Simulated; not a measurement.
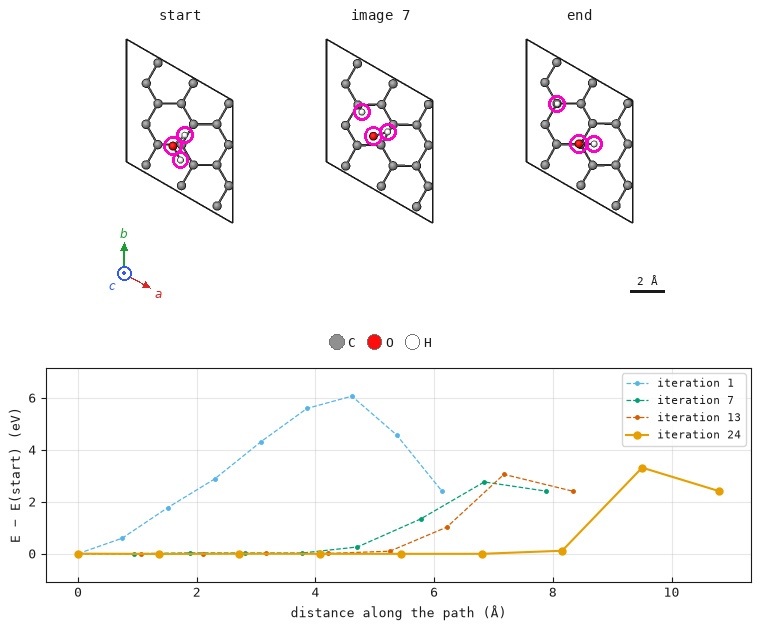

A nudged-elastic-band calculation for H2O on graphene monolayer (21 atoms in the cell). Images are numbered from 0 (start) to 8 (end). The plot follows the band through its iterations. A ball-and-stick model of the simulation cell, with the vacuum cut short (origin moved), seen along the c axis. The atoms that move most are ringed. Bonds to atoms that aren't drawn are left out.

Method: DFT PBE, scalar-relativistic, plane waves, PAW. Run with plane-wave cutoff 420 eV; k-point mesh 2 × 2 × 1; Fermi-Dirac smearing 0.02 eV; 7 movable images; climbing image; force threshold 0.05 eV/Å; iteration limit 24; starting path by image-dependent pair potential.

Question: Judge this run.

Answer: The result isn't final. The band hadn't converged when the run stopped after 24 iterations. The barrier read from it is provisional, though the highest image hardly moved in the last two iterations. The first iteration put the highest image at 6.07 eV. Forward barrier 3.31 eV, backward barrier 0.90 eV, with image 7 at the top; the reaction energy is +2.41 eV. Image 1 lies below both ends, at −0.01 eV, which may mean an intermediate minimum or an end that is no minimum.

Limits of the set-up: the periodic images lie only 7.4 Å apart, so the values are limited by the cell's size.

Cost: 18 min on 1 thread of AMD EPYC 7B13 (Zen 3), with other jobs on the host, peak memory 1.1 GiB.
